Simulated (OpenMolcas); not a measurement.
# A workflow on SnNH4Cl (SMILES [NH2][SnH2][Cl]), part 2 of 3

OpenMolcas 26.06. The steps go on from the part before.

## Step 5: An energy scan at SC-NEVPT2(2,2)/ANO-R1 (sfX2C, RICD fitting, pt2 variant SC-NEVPT2) (run 4)

File step4.input:

```
* ClH4NSn NEVPT2
>>> COPY $CurrDir/step2.RasOrb $Project.RasOrb
>>> ForEach K in (1, 2, 3, 4, 5, 6, 7, 8, 9)
&GATEWAY
Coord=$CurrDir/point$K.xyz
Basis=ANO-R1
Group=NoSym
RICD
&SEWARD
&RASSCF
FileOrb=$Project.RasOrb
Spin=1
Nactel=2 0 0
Inactive=38
Ras2=2
OrbListing=Nothing
&CASPT2
SC-NEVPT2
Frozen=24
>>> EndDo
```

Started as:

```sh
$ export MOLCAS_MEM=1860
$ pymolcas step4.input > step4.log
```

The program printed:

```text
--- Start Module: gateway ---

                                              &GATEWAY

                       available to each process: 1.9 GB of memory, 1 thread

++    Symmetry information:
      ---------------------

                    Character Table for C1

                             E
                    a        1  x, y, xy, Rz, z, xz, Ry, yz, Rx, I
--

++    Basis set information:
      ----------------------

      Basis set label: N.ANO-R...3S2P1D.

      Electronic valence basis set:
      ------------------
      Associated Effective Charge   7.000000 au
      Associated Actual Charge      7.000000 au
      Nuclear Model: Finite nucleus - Gaussian distribution
        Gaussian exponent, Xi/bohr**(-2):  6.28656E+08

      Shell  nPrim  nBasis  Cartesian Spherical Contaminant
         s      13       3        X
         p       8       2        X
         d       4       1                 X

      Basis set label: SN.ANO-R...6S5P3D1F.

      Electronic valence basis set:
      ------------------
      Associated Effective Charge  50.000000 au
      Associated Actual Charge     50.000000 au
      Nuclear Model: Finite nucleus - Gaussian distribution
        Gaussian exponent, Xi/bohr**(-2):  1.90677E+08

      Shell  nPrim  nBasis  Cartesian Spherical Contaminant
         s      23       6        X
         p      18       5        X
         d      12       3                 X
         f       6       1                 X

      Basis set label: CL.ANO-R...4S3P1D.

      Electronic valence basis set:
      ------------------
      Associated Effective Charge  17.000000 au
      Associated Actual Charge     17.000000 au
      Nuclear Model: Finite nucleus - Gaussian distribution
        Gaussian exponent, Xi/bohr**(-2):  3.84638E+08

      Shell  nPrim  nBasis  Cartesian Spherical Contaminant
         s      17       4        X
         p      11       3        X
         d       7       1                 X

      Basis set label: H.ANO-R...2S1P.

      Electronic valence basis set:
      ------------------
      Associated Effective Charge   1.000000 au
      Associated Actual Charge      1.000000 au
      Nuclear Model: Finite nucleus - Gaussian distribution
        Gaussian exponent, Xi/bohr**(-2):  2.12482E+09

      Shell  nPrim  nBasis  Cartesian Spherical Contaminant
         s       7       2        X
         p       4       1        X
--

++    Molecular structure info:
      -------------------------

                    ************************************************
                    **** Cartesian Coordinates / bohr, angstrom ****
                    ************************************************

     Center  Label                x              y              z                     x              y              z
        1      N1              -1.995330       0.057576      -1.527515             -1.055883       0.030468      -0.808326
        2      SN2              0.905589       0.173794       0.899461              0.479217       0.091968       0.475974
        3      CL3              1.442460      -3.936171       2.414832              0.763317      -2.082932       1.277874
        4      H4              -3.408121       0.917462      -1.070530             -1.803500       0.485500      -0.566500
        5      H5              -1.586393       0.407742      -3.356392             -0.839483       0.215768      -1.776126
        6      H6               0.169541       1.941444       3.479882              0.089717       1.027368       1.841474
        7      H7               3.645881       0.883198      -0.621391              1.929317       0.467368      -0.328826

                    ***************************************
                    *    InterNuclear Distances / bohr    *
                    ***************************************

               1 N1            2 SN2           3 CL3           4 H4            5 H5            6 H6
    1 N1       0.000000
    2 SN2      3.784051        0.000000
    3 CL3      6.581072        4.413207        0.000000
    4 H4       1.715872        4.800208        7.696339        0.000000
    5 H5       1.906472        4.937305        7.832660        2.967098        0.000000
    6 H6       5.771450        3.213242        6.107456        5.878303        7.222892        0.000000
    7 H7       5.772865        3.213323        6.107375        7.068369        5.923088        5.479531

               7 H7
    7 H7       0.000000

                    *******************************************
                    *    InterNuclear Distances / angstrom    *
                    *******************************************

               1 N1            2 SN2           3 CL3           4 H4            5 H5            6 H6
    1 N1       0.000000
    2 SN2      2.002434        0.000000
    3 CL3      3.482553        2.335369        0.000000
    4 H4       0.908001        2.540161        4.072727        0.000000
    5 H5       1.008862        2.612709        4.144865        1.570121        0.000000
    6 H6       3.054120        1.700375        3.231926        3.110664        3.822190        0.000000
    7 H7       3.054868        1.700417        3.231884        3.740420        3.134363        2.899643

               7 H7
    7 H7       0.000000

[... 138 lines left out ...]
                                         RASSCF iterations: Energy and convergence statistics
[... 23 lines left out ...]
      conf/sym  11     Coeff  Weight
[... 24 lines left out ...]
      Final state energy(ies):
[... 107 lines left out ...]
      Spin density orbitals for root   1 are written to the SPDORB.1 file
[... 93 lines left out ...]
      Reference energy:       -6691.6158102048
[... 16 lines left out ...]
      Total energy:           -6692.3473085393
[... 296 lines left out ...]
      Convergence after 12 iterations
[... 16 lines left out ...]
      Natural orbitals and occupation numbers for root  1
[... 23 lines left out ...]
::    RASSCF root number  1 Total energy:  -6691.62840708
[... 116 lines left out ...]
 ###    WARNING: User changed nr of frozen orbitals.                         ###
[... 84 lines left out ...]
      Total energy:           -6692.3604104153
[... 15 lines left out ...]
      Reference weight:           0.82828
[... 302 lines left out ...]
      Note: transformation to natural orbitals
[... 12 lines left out ...]
      *                                                    Final results                                                     *
[... 20 lines left out ...]
      Von Neumann Entropy (Root   1) =  0.09411
[... 161 lines left out ...]
      Imaginary shift                            0.00
[... 40 lines left out ...]
      Reference weight:           0.82725
[... 27 lines left out ...]
::    SC-NEVPT2 Root  1     Total energy:  -6692.35456616
[... 291 lines left out ...]
      printout of CI-coefficients larger than  0.05 for root  1
[... 12 lines left out ...]
++    Final optimization conditions:
[... 46 lines left out ...]
      Dipole Moment (debye):
[... 150 lines left out ...]
 Compute H0 matrices for state    1
[... 29 lines left out ...]
  FINAL SC-NEVPT2 RESULT:
[... 221 lines left out ...]
      Nuclear repulsion energy =  372.77677772
[... 91 lines left out ...]
      energy=   -6691.558486
[... 15 lines left out ...]
      RASSCF energy for state  1                  -6691.55848646
[... 116 lines left out ...]
      Natural orbitals for root   1 are written to the RASORB.1 file
[... 92 lines left out ...]
  FINAL PC-NEVPT2 RESULT:
[... 15 lines left out ...]
      Reference energy:       -6691.5584864616
[... 282 lines left out ...]
                                         RASSCF iterations: Energy and convergence statistics
[... 23 lines left out ...]
      conf/sym  11     Coeff  Weight
[... 24 lines left out ...]
      Final state energy(ies):
[... 107 lines left out ...]
      Spin density orbitals for root   1 are written to the SPDORB.1 file
[... 93 lines left out ...]
      Reference energy:       -6691.5157563744
[... 16 lines left out ...]
      Total energy:           -6692.2386544621
[... 290 lines left out ...]
      Convergence after 17 iterations
[... 16 lines left out ...]
      Natural orbitals and occupation numbers for root  1
[... 23 lines left out ...]
::    RASSCF root number  1 Total energy:  -6691.48371433
[... 116 lines left out ...]
 ###    WARNING: User changed nr of frozen orbitals.                         ###
[... 84 lines left out ...]
      Total energy:           -6692.1998549100
[... 15 lines left out ...]
      Reference weight:           0.82885
[... 296 lines left out ...]
      Note: transformation to natural orbitals
[... 12 lines left out ...]
      *                                                    Final results                                                     *
[... 20 lines left out ...]
      Von Neumann Entropy (Root   1) =  0.91053
[... 161 lines left out ...]
      Imaginary shift                            0.00
[... 40 lines left out ...]
      Reference weight:           0.83098
[... 27 lines left out ...]
::    SC-NEVPT2 Root  1     Total energy:  -6692.17904588
[... 285 lines left out ...]
      printout of CI-coefficients larger than  0.05 for root  1
[... 12 lines left out ...]
++    Final optimization conditions:
[... 46 lines left out ...]
      Dipole Moment (debye):
[... 55 lines left out ...]
      NBO located      1.000 non-bonded electrons on atom SN2
      NBO located      1.000 non-bonded electrons on atom SN2
      NBO located      1.000 non-bonded electrons on atom SN2
      NBO located      1.000 non-bonded electrons on atom SN2
      NBO located      1.000 non-bonded electrons on atom SN2
      NBO located      1.000 non-bonded electrons on atom SN2
      NBO located      1.013 non-bonded electrons on atom CL3
      NBO located      0.999 non-bonded electrons on atom CL3
      NBO located      1.000 non-bonded electrons on atom CL3
      NBO located      1.000 non-bonded electrons on atom CL3
      NBO located      1.000 non-bonded electrons on atom CL3
      NBO located      1.000 non-bonded electrons on atom CL3
      The remaining   10.428 electrons are to be considered as diffuse
--

--

      Average orbitals are written to the RASORB file
      Natural orbitals for root   1 are written to the RASORB.1 file
      Spin density orbitals for root   1 are written to the SPDORB.1 file

--- Stop Module: rasscf /rc=_RC_ALL_IS_WELL_ ---
--- Module rasscf spent 7 seconds ---

--- Start Module: caspt2 ---

                                              &CASPT2

                       available to each process: 1.9 GB of memory, 1 thread

 ###############################################################################
 ###    WARNING: User changed nr of frozen orbitals.                         ###
 ###############################################################################

++    Wave function specifications:
      -----------------------------

      Number of closed shell electrons          28
      Number of electrons in active shells       2
      Max number of holes in RAS1 space          0
      Max number of electrons in RAS3 space      0
      Number of inactive orbitals               14
      Number of active orbitals                  2
      Number of secondary orbitals              55
      Spin quantum number                      0.0
      State symmetry                             1
      Number of CSFs                             3
      Number of CASSCF root(s) available         1
      NEVPT2 state passed to geometry opt.       1
      A file JOBMIX will be created
      This is a CASSCF or RASSCF reference function
--

++    Orbital specifications:
      -----------------------

      Symmetry species                           1
                                                 a
      Frozen orbitals                           24
      Inactive orbitals                         14
      Active orbitals                            2
      Secondary orbitals                        55
      Deleted orbitals                           0
      Number of basis functions                 95
--

++    NEVPT2 specifications:
      ----------------------

      Type of calculation                        SS-NEVPT2
      Internal contraction for energies          partially and strongly contracted
                                                 (PC-NEVPT2 and SC-NEVPT2)
      Denominator threshold for SC-NEVPT2        1.00E-09
      Fock operator                              state-specific
      0th-order Hamiltonian                      DYALL
      IPEA shift                                 0.00
      Real shift                                 0.00
      Imaginary shift                            0.00
      The input orbitals will be transformed to quasi-canonical
--

--------------------------------------------------------------------------------
 Estimated memory requirements:
  POLY3 :                   250070
  RHS:                      593564
  SIGMA :                   573400
  PRPCTL:                        0
 Available workspace:    232486506

++ NEVPT2 computation for group   1

********************************************************************************
 Multi-State initialization phase begins for group   1
--------------------------------------------------------------------------------
********************************************************************************
 Compute H0 matrices for state    1
--------------------------------------------------------------------------------
--------------------------------------------------------------------------------
 H0 matrices have been computed.

********************************************************************************
  NEVPT2 EQUATION SOLUTION
--------------------------------------------------------------------------------

  Total nr of NEVPT2 parameters:
   Before reduction:      416318
   After  reduction:      407958

 Variance of |WF0>:       3.1564998572
-----------------------------------------------------------------------------------------------------------------------------

  FINAL PC-NEVPT2 RESULT:

      Reference energy:       -6691.4655354985
      E2 (Non-variational):      -0.7086212091
      E2 (Variational):          -0.7086212091
      Total energy:           -6692.1741567076
      Residual norm:              0.0000000000
      Reference weight:           0.83177

      Contributions to the PC-NEVPT2 correlation energy
      Active & Virtual Only:         -0.0000878895
      One Inactive Excited:          -0.0469708946
      Two Inactive Excited:          -0.6615624250

  FINAL SC-NEVPT2 RESULT:

      Reference energy:       -6691.4655354985
      E2 (Non-variational):      -0.7085831300
      E2 (Variational):          -0.7085831300
      Total energy:           -6692.1741186284
      Residual norm:              0.0000000000
      Reference weight:           0.83185

      Contributions to the SC-NEVPT2 correlation energy
      Active & Virtual only:         -0.0000879030
      One Inactive Excited:          -0.0469332050
      Two Inactive Excited:          -0.6615620220

   (Skip denominator check etc. with SC-NEVPT2 wavefunction)

   (Skipping property calculation,
    use PROP keyword to activate)
--

  Total SC-NEVPT2 energies:
::    SC-NEVPT2 Root  1     Total energy:  -6692.17411863

  A NEW JOBIPH FILE NAMED 'JOBMIX' IS PREPARED.
********************************************************************************
--- Stop Module: caspt2 /rc=_RC_ALL_IS_WELL_ ---
--- Module caspt2 spent 1 second ---

>>> END FOREACH

.##################.
.# Happy landing! #.
.##################.

    Timing: Wall=243.37 User=226.81 System=14.44
```

Run time: 4.1 min. Hardware: 1 thread of Intel Xeon Platinum 8259CL at 2.50GHz (Skylake/Cascade Lake), shared host; peak memory 0.27 GiB.

The scan, from its lowest point:

```
H4–N1 (Å)  energy (kJ/mol)
    0.908             34.2
    1.009              0.0
    1.110             15.2
    1.261             81.0
    1.463            193.0
    1.715            319.5
    2.018            421.6
    2.421            476.0
    3.027            488.9
```

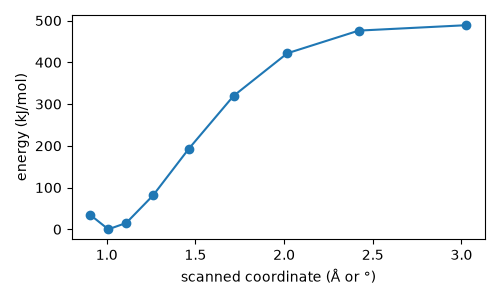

Energy along the scan.

(Continued in part 3 of 3.)
